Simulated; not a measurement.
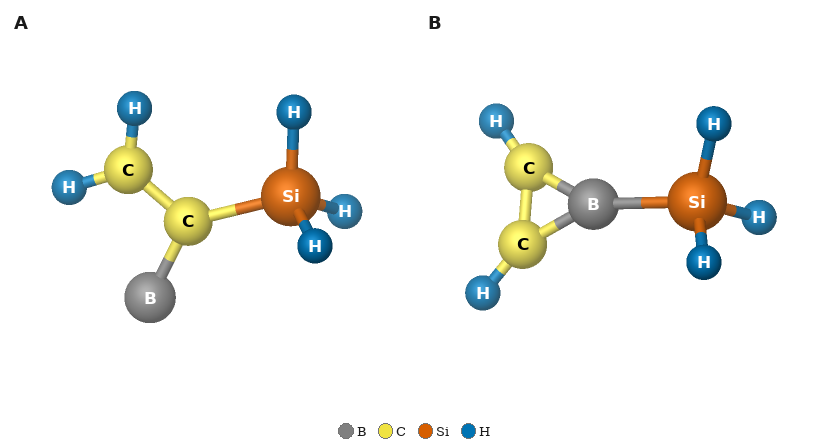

2 stationary structures of one formula. Geometries: PBE0-D4/def2-TZVP. Electronic energies: B3LYP-D4/def2-TZVPP, without zero-point energy. No frequency run is at hand to confirm each as a minimum. Each is one conformer, not always the lowest.

**Rank them by energy, lowest first.**

B is lowest; A lies 2.130 eV above it.

Give E(B) − E(A) in eV at these levels too: ωB97M-V/def2-TZVPP; r2SCAN-D4/def2-TZVPP; PBE-D4/def2-TZVPP; PBE0-D4/def2-TZVPP; B3LYP-D4/def2-TZVPP; RHF-CCSD(T) (frozen core)/def2-TZVPP; PBE0-D4/def2-TZVP.

```
                               level  E(B) − E(A) (eV)
                  ωB97M-V/def2-TZVPP            −2.132
                r2SCAN-D4/def2-TZVPP            −2.369
                   PBE-D4/def2-TZVPP            −2.329
                  PBE0-D4/def2-TZVPP            −2.357
                 B3LYP-D4/def2-TZVPP            −2.130
RHF-CCSD(T) (frozen core)/def2-TZVPP            −1.950
                   PBE0-D4/def2-TZVP            −2.357
```

Time and hardware: 14 timed runs behind this (inputs of 9 atoms) took 2.4 s to 2.2 min of wall time each (median 5.2 s), on 2 threads of Arm Neoverse V1 or Intel Xeon Platinum 8259CL. The hosts were shared, so the times are rough. The program was a development build.
